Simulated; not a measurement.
# Run report: C2H6B (charge −1), geometry relaxation

The run: geometry relaxation of C2H6B, charge −1. Method and program: B3LYP/def2-SVP, RKS.

The geometry comes from this level: PBE0-D4/def2-TZVP. Figures and captions count atoms from 1; the log counts them from 0 in places.

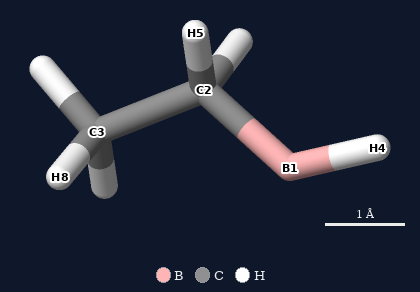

Figure 1. The input geometry (stick view, seen at an oblique angle; atoms are numbered from 1 in the order of the input). Bond lengths as drawn: B–C 1.54 Å, B–H 1.20 Å, C–C 1.52 Å and C–H 1.09 to 1.10 Å.

**The input**
```yaml
crystal:
  periodic: [false, false, false]
  atoms:
    - {symbol: B, position_ang: [-1.415300, 0.517300, -0.623600]}
    - {symbol: C, position_ang: [0.077500, 0.346900, -0.300600]}
    - {symbol: C, position_ang: [0.504700, -0.731500, 0.688600]}
    - {symbol: H, position_ang: [-1.915600, 1.307200, -1.370300]}
    - {symbol: H, position_ang: [0.580700, 0.211000, -1.273200]}
    - {symbol: H, position_ang: [0.428600, 1.341200, 0.024500]}
    - {symbol: H, position_ang: [1.588300, -0.746200, 0.828800]}
    - {symbol: H, position_ang: [0.197300, -1.721000, 0.344100]}
    - {symbol: H, position_ang: [0.042200, -0.571000, 1.664600]}
basis:
  gaussian: {orbitals: def2-SVP}
total_charge: -1
hamiltonian: {xc: {name: B3LYP}}
relax: {}
```

Hardware: 1 thread of Arm Neoverse V2, 24 GiB of memory available, shared host.

Launched with:
```bash
dft run job.yaml --threads 1 --pin off --max-ram 3480MiB --events-out events.jsonl --progress --plain --runs-dir runs
```

**Log**
```
The last accepted step is kept in runs//last_step.txt (removed where the run ends without a failure and the disk answers)
Functional definition: B3LYP
  name "B3LYP"
  parameter a0 = 0.2
  parameter ax = 0.72
  parameter ac = 0.81
  exchange = (1 - a0 - ax)*slater_x + ax*b88_x + a0*exact_x
  correlation = (1 - ac)*vwn_rpa_c + ac*lyp_c
823 factors; integrals over basis functions are off by at most 3.3e-4 eV
mean field evaluation 1: about -2840.1219 eV, gradient 2.8e1 eV
mean field evaluation 2: about -2837.1667 eV, gradient 3.8e1 eV
mean field evaluation 4: about -2842.8424 eV, gradient 2.2e0 eV
mean field evaluation 8: about -2842.8554 eV, gradient 2.8e-2 eV
mean field -2842.85544496 eV, -104.4730106456 hartree, gradient 5.1e-5 eV, S^2 0.000000; 0 other end points of the search recorded, 0 dependent functions left out
the calculation of the forces begins
reference -2842.85570523 eV, -104.4730202103 hartree; 12, 12 occupied and 60, 60 virtual orbitals, 823 factors
relax step   1: F+E_penalty+E_count = -2842.85544496 eV  Δ(F+E_penalty+E_count) = +0.000e0 eV  max|allowed force component| = 1.875e0 eV/Å  Δτ_max = 0.0000 Å  (24 SCF iters, accepted)
these checks for a lower state are left out or cut short: starts, cluster_reference, orbital_swaps, neighbouring_geometries, increment
823 factors; integrals over basis functions are off by at most 3.8e-4 eV
mean field evaluation 16: about -2843.2514 eV, gradient 1.9e-1 eV
mean field -2843.25209494 eV, -104.4875872637 hartree, gradient 1.9e-5 eV, S^2 0.000000; 0 other end points of the search recorded, 0 dependent functions left out
the calculation of the forces begins
reference -2843.25234026 eV, -104.4875962789 hartree; 12, 12 occupied and 60, 60 virtual orbitals, 823 factors
relax step   2: F+E_penalty+E_count = -2843.25209494 eV  Δ(F+E_penalty+E_count) = -3.966e-1 eV  max|allowed force component| = 1.153e0 eV/Å  Δτ_max = 0.1690 Å  (27 SCF iters, accepted)
these checks for a lower state are left out or cut short: starts, cluster_reference, orbital_swaps, neighbouring_geometries, increment
823 factors; integrals over basis functions are off by at most 4.3e-4 eV
mean field -2843.28932347 eV, -104.4889553870 hartree, gradient 2.3e-5 eV, S^2 0.000000; 0 other end points of the search recorded, 0 dependent functions left out
the calculation of the forces begins
reference -2843.28956075 eV, -104.4889641067 hartree; 12, 12 occupied and 60, 60 virtual orbitals, 823 factors
relax step   3: F+E_penalty+E_count = -2843.28932347 eV  Δ(F+E_penalty+E_count) = -3.723e-2 eV  max|allowed force component| = 3.388e-1 eV/Å  Δτ_max = 0.1353 Å  (27 SCF iters, accepted)
these checks for a lower state are left out or cut short: starts, cluster_reference, orbital_swaps, neighbouring_geometries, increment
823 factors; integrals over basis functions are off by at most 4.1e-4 eV
mean field evaluation 32: about -2843.2991 eV, gradient 1.7e-5 eV
mean field -2843.29912802 eV, -104.4893156975 hartree, gradient 4.9e-5 eV, S^2 0.000000; 0 other end points of the search recorded, 0 dependent functions left out
the calculation of the forces begins
reference -2843.29936651 eV, -104.4893244618 hartree; 12, 12 occupied and 60, 60 virtual orbitals, 823 factors
relax step   4: F+E_penalty+E_count = -2843.29912802 eV  Δ(F+E_penalty+E_count) = -9.805e-3 eV  max|allowed force component| = 8.400e-2 eV/Å  Δτ_max = 0.0602 Å  (24 SCF iters, accepted)
these checks for a lower state are left out or cut short: starts, cluster_reference, orbital_swaps, neighbouring_geometries, increment
823 factors; integrals over basis functions are off by at most 4.1e-4 eV
mean field -2843.29670416 eV, -104.4892266223 hartree, gradient 4.4e-5 eV, S^2 0.000000; 0 other end points of the search recorded, 0 dependent functions left out
the calculation of the forces begins
reference -2843.29694219 eV, -104.4892353694 hartree; 12, 12 occupied and 60, 60 virtual orbitals, 823 factors
relax step   5: F+E_penalty+E_count = -2843.29670416 eV  Δ(F+E_penalty+E_count) = +2.424e-3 eV  max|allowed force component| = 2.155e-1 eV/Å  Δτ_max = 0.0413 Å  (25 SCF iters, rejected (line search))
these checks for a lower state are left out or cut short: starts, cluster_reference, orbital_swaps, neighbouring_geometries, increment
823 factors; integrals over basis functions are off by at most 4.1e-4 eV
mean field -2843.30076836 eV, -104.4893759786 hartree, gradient 1.4e-5 eV, S^2 0.000000; 0 other end points of the search recorded, 0 dependent functions left out
the calculation of the forces begins
reference -2843.30100665 eV, -104.4893847358 hartree; 12, 12 occupied and 60, 60 virtual orbitals, 823 factors
relax step   6: F+E_penalty+E_count = -2843.30076836 eV  Δ(F+E_penalty+E_count) = -1.640e-3 eV  max|allowed force component| = 1.344e-2 eV/Å  Δτ_max = 0.0206 Å  (23 SCF iters, accepted)
these checks for a lower state are left out or cut short: starts, cluster_reference, orbital_swaps, neighbouring_geometries, increment
823 factors; integrals over basis functions are off by at most 4.1e-4 eV
mean field -2843.30077639 eV, -104.4893762738 hartree, gradient 2.6e-5 eV, S^2 0.000000; 0 other end points of the search recorded, 0 dependent functions left out
the calculation of the forces begins
reference -2843.30101470 eV, -104.4893850316 hartree; 12, 12 occupied and 60, 60 virtual orbitals, 823 factors
relax step   7: F+E_penalty+E_count = -2843.30077639 eV  Δ(F+E_penalty+E_count) = -8.034e-6 eV  max|allowed force component| = 4.778e-3 eV/Å  Δτ_max = 0.0004 Å  (18 SCF iters, accepted)
823 factors; integrals over basis functions are off by at most 4.1e-4 eV
mean field evaluation 64: about -2843.3008 eV, gradient 1.8e-5 eV
```

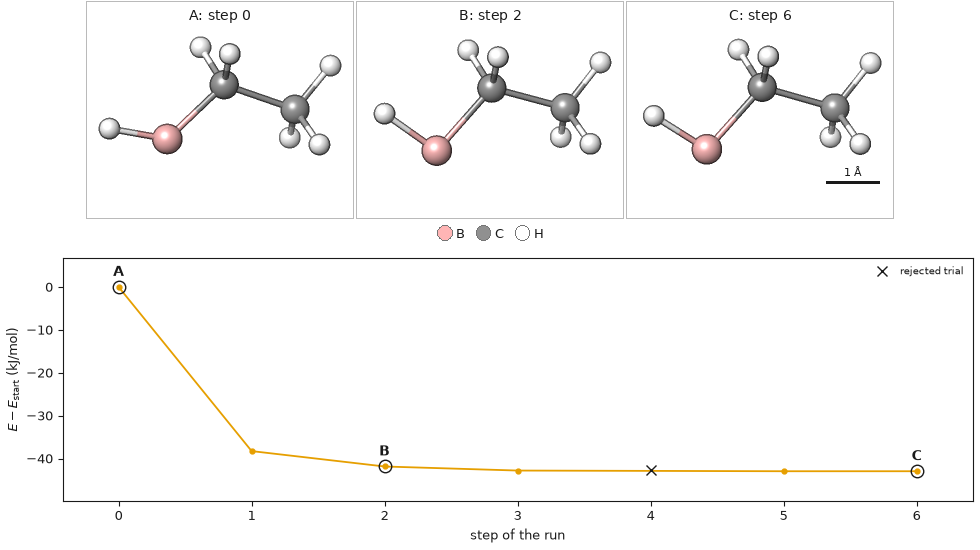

Figure 2. Frames of the relaxation (ball-and-stick view, seen at a tilt) above the curves, on which the letters mark them (the first geometry is step 0 here and step 1 in the log).

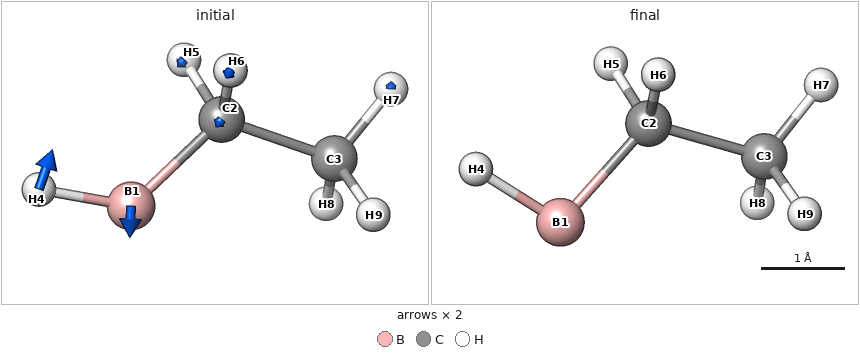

Figure 3. Before (left) and after (right) the relaxation, at one scale (ball-and-stick view, seen at a tilt). The blue arrows give the displacements, magnified 2 times. After 6 geometry steps the energy has fallen by 43.0 kJ/mol. The largest force component goes from 1.9 to 0.0048 eV/Å. The line search rejected the trial step at point 4 (counted from 0) and went back. H4 moves most after the best rigid fit: 0.26 Å. By element the largest moves are H 0.26 Å, B 0.20 Å, C 0.06 Å. Among the contacts that change: B1–C2 1.537 → 1.618 Å, B1–H4 1.197 → 1.269 Å, C3–H7 1.093 → 1.113 Å, C2–H5 1.103 → 1.119 Å. Among the angles that change: C2–B1–H4 127.6° → 102.0°, B1–C2–H5 105.7° → 108.4°, C2–C3–H7 111.8° → 114.1°. (Atoms are counted from 1 in the order of the input.)

```
mean field -2843.30077639 eV, -104.4893762738 hartree, gradient 2.6e-5 eV, S^2 0.000000; 1 other end points of the search recorded, 0 dependent functions left out
the calculation of the forces begins
reference -2843.30101470 eV, -104.4893850316 hartree; 12, 12 occupied and 60, 60 virtual orbitals, 823 factors
Total energy: -2843.30101470 eV, -104.4893850316 hartree
Atom 0 at    -1.580356     0.424851    -0.562451 Å, force     0.000796     0.002156    -0.001826 eV/Å
Atom 1 at     0.015665     0.346468    -0.307440 Å, force    -0.004778     0.000857    -0.001271 eV/Å
Atom 2 at     0.524971    -0.718285     0.679508 Å, force     0.004241    -0.002531     0.002696 eV/Å
Atom 3 at    -1.668033     1.374013    -1.399685 Å, force     0.000408    -0.001688     0.001531 eV/Å
Atom 4 at     0.522992     0.196084    -1.293136 Å, force     0.001001    -0.000280    -0.000477 eV/Å
Atom 5 at     0.367302     1.352037     0.034289 Å, force     0.000917     0.000539     0.000467 eV/Å
Atom 6 at     1.630273    -0.722287     0.812593 Å, force    -0.002893     0.000734    -0.000978 eV/Å
Atom 7 at     0.215487    -1.726400     0.347138 Å, force     0.000184    -0.000142    -0.000357 eV/Å
Atom 8 at     0.060099    -0.572582     1.672083 Å, force     0.000125     0.000355     0.000214 eV/Å
Dipole moment:     1.390373    -0.137533     0.282381 e Å
```

**Trajectory as extended XYZ (Å, eV, eV/Å), 7 frames, from step=1 to step=7**
```
9
Properties=species:S:1:pos:R:3:forces:R:3 step=1 energy=-2842.85545
B    -1.4153    0.5173   -0.6236   -1.8751  -1.6886   1.2520
C     0.0775    0.3469   -0.3006    0.0484   0.6866  -0.5941
C     0.5047   -0.7315    0.6886    0.0205   0.1898  -0.1621
H    -1.9156    1.3072   -1.3703    0.6126   0.9808  -0.7830
H     0.5807    0.2110   -1.2732    0.5384  -0.2837  -0.4333
H     0.4286    1.3412    0.0245    0.4400   0.4472   0.4061
H     1.5883   -0.7462    0.8288    0.7735  -0.0331   0.1189
H     0.1973   -1.7210    0.3441   -0.2510  -0.3560  -0.1398
H     0.0422   -0.5710    1.6646   -0.3073   0.0569   0.3352
9
Properties=species:S:1:pos:R:3:forces:R:3 step=2 energy=-2843.25209
B    -1.5083    0.4237   -0.5530   -1.1534  -0.1468  -0.0069
C     0.0383    0.3536   -0.3110    0.5672   0.1428  -0.0584
C     0.5134   -0.7166    0.6767    0.1162   0.0275  -0.0103
H    -1.7505    1.3414   -1.3809    0.2775   0.0944  -0.0499
H     0.5560    0.1979   -1.2895    0.0490  -0.0167  -0.0725
H     0.4005    1.3525    0.0363    0.0368   0.0748   0.0323
H     1.6139   -0.7274    0.8153    0.1673  -0.0462   0.0597
H     0.1902   -1.7119    0.3327   -0.0237  -0.1135  -0.0026
H     0.0348   -0.5592    1.6563   -0.0369  -0.0165   0.1087
9
Properties=species:S:1:pos:R:3:forces:R:3 step=3 energy=-2843.28932
B    -1.6025    0.4144   -0.5559    0.1828   0.3388  -0.2739
C    -0.0018    0.3431   -0.3065    0.2376  -0.0947   0.1102
C     0.5300   -0.7177    0.6796   -0.0794   0.0222  -0.0287
H    -1.6253    1.3864   -1.4055   -0.1765  -0.2258   0.1761
H     0.5107    0.1948   -1.2924   -0.0806   0.0150   0.0403
H     0.3551    1.3497    0.0339   -0.0722  -0.0467  -0.0306
H     1.6381   -0.7149    0.8071   -0.0915   0.0028  -0.0131
H     0.2196   -1.7267    0.3502    0.0411  -0.0151  -0.0009
H     0.0645   -0.5752    1.6725    0.0387   0.0034   0.0204
9
Properties=species:S:1:pos:R:3:forces:R:3 step=4 energy=-2843.29913
B    -1.5827    0.4294   -0.5667    0.0299   0.0119  -0.0069
C     0.0167    0.3452   -0.3062   -0.0254   0.0577  -0.0532
C     0.5275   -0.7208    0.6820   -0.0500   0.0357  -0.0370
H    -1.6853    1.3819   -1.4085    0.0796  -0.0840   0.0825
H     0.5277    0.1946   -1.2909   -0.0126   0.0003   0.0152
H     0.3721    1.3501    0.0361   -0.0103  -0.0163  -0.0039
H     1.6331   -0.7232    0.8137   -0.0196   0.0015  -0.0036
H     0.2174   -1.7285    0.3493    0.0047  -0.0065  -0.0001
H     0.0620   -0.5748    1.6741    0.0039  -0.0002   0.0070
9
Properties=species:S:1:pos:R:3:forces:R:3 step=5 energy=-2843.29670 accepted=F
B    -1.5718    0.4188   -0.5562   -0.0182  -0.0324   0.0261
C     0.0244    0.3504   -0.3099   -0.2021  -0.0645   0.0324
C     0.5178   -0.7166    0.6772    0.2155  -0.0301   0.0516
H    -1.6563    1.3615   -1.3874   -0.0665   0.1196  -0.1120
H     0.5198    0.2029   -1.3006    0.0491  -0.0287   0.0090
H     0.3639    1.3600    0.0282    0.0463  -0.0074   0.0336
H     1.6232   -0.7228    0.8121    0.0199  -0.0257   0.0247
H     0.2113   -1.7269    0.3474   -0.0226   0.0387  -0.0280
H     0.0560   -0.5734    1.6720   -0.0215   0.0305  -0.0374
9
Properties=species:S:1:pos:R:3:forces:R:3 step=6 energy=-2843.30077
B    -1.5803    0.4246   -0.5622    0.0030   0.0065  -0.0053
C     0.0161    0.3465   -0.3074   -0.0134   0.0052  -0.0061
C     0.5250   -0.7182    0.6794    0.0112  -0.0068   0.0072
H    -1.6684    1.3740   -1.3997    0.0018  -0.0062   0.0056
H     0.5231    0.1961   -1.2932    0.0019  -0.0002  -0.0003
H     0.3674    1.3521    0.0343    0.0018   0.0005   0.0005
H     1.6304   -0.7225    0.8128   -0.0070   0.0008  -0.0015
H     0.2153   -1.7262    0.3471    0.0005  -0.0005  -0.0008
H     0.0599   -0.5725    1.6719    0.0003   0.0007   0.0006
9
Properties=species:S:1:pos:R:3:forces:R:3 step=7 energy=-2843.30078
B    -1.5804    0.4249   -0.5625    0.0008   0.0022  -0.0018
C     0.0157    0.3465   -0.3074   -0.0048   0.0009  -0.0013
C     0.5250   -0.7183    0.6795    0.0042  -0.0025   0.0027
H    -1.6680    1.3740   -1.3997    0.0004  -0.0017   0.0015
H     0.5230    0.1961   -1.2931    0.0010  -0.0003  -0.0005
H     0.3673    1.3520    0.0343    0.0009   0.0005   0.0005
H     1.6303   -0.7223    0.8126   -0.0029   0.0007  -0.0010
H     0.2155   -1.7264    0.3471    0.0002  -0.0001  -0.0004
H     0.0601   -0.5726    1.6721    0.0001   0.0004   0.0002
```

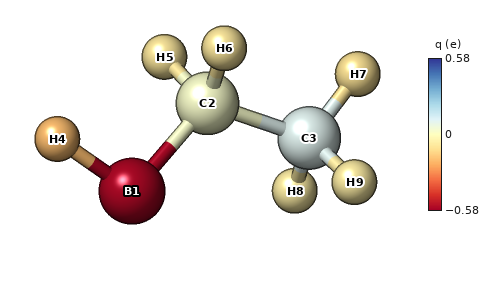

Figure 4. Mulliken charges, as the colour of each atom (ball-and-stick view, seen at a tilt; atoms are numbered from 1 in the order of the input). By element: B −0.56, C +0.03 to +0.10 and H −0.19 to −0.06 e.

**Results in brief**

```csv
quantity,value
outcome,converged
total energy,−104.489385 hartree
basis functions,72
largest force,0.006 eV/Å
SCF solution under orbital rotations,stable
wall time,13 s
peak memory,0.11 GiB
```
